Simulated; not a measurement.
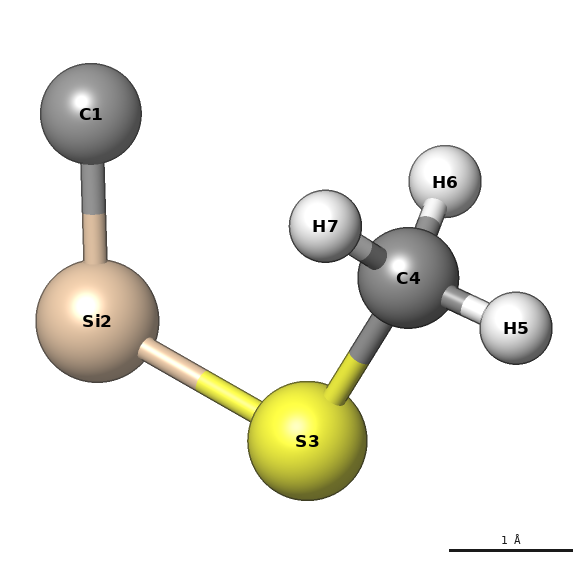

The view is orthographic, and the bar gives the scale. The species has charge −1 and is a spin singlet. The computed structure is the end point of a PBE0-D4/def2-TZVPD optimisation. No frequency run is at hand to confirm it as a minimum.

Give an XYZ file in the frame of the picture: x to the right, y up, z towards the viewer, origin at the mean of the atomic positions.

```xyz
7
C2H3SSi
C   -1.82   1.28  -0.92
Si  -1.77  -0.42  -1.32
S   -0.05  -1.40  -0.39
C    0.78  -0.07   0.52
H    1.66  -0.48   1.02
H    1.08   0.72  -0.17
H    0.10   0.36   1.26
```

Time and hardware: the PBE0-D4/def2-TZVPD run behind this (7 atoms in its input) took 56 s (wall time) on 2 threads of Arm Neoverse V2. The host was shared with other jobs. The program was a development build.
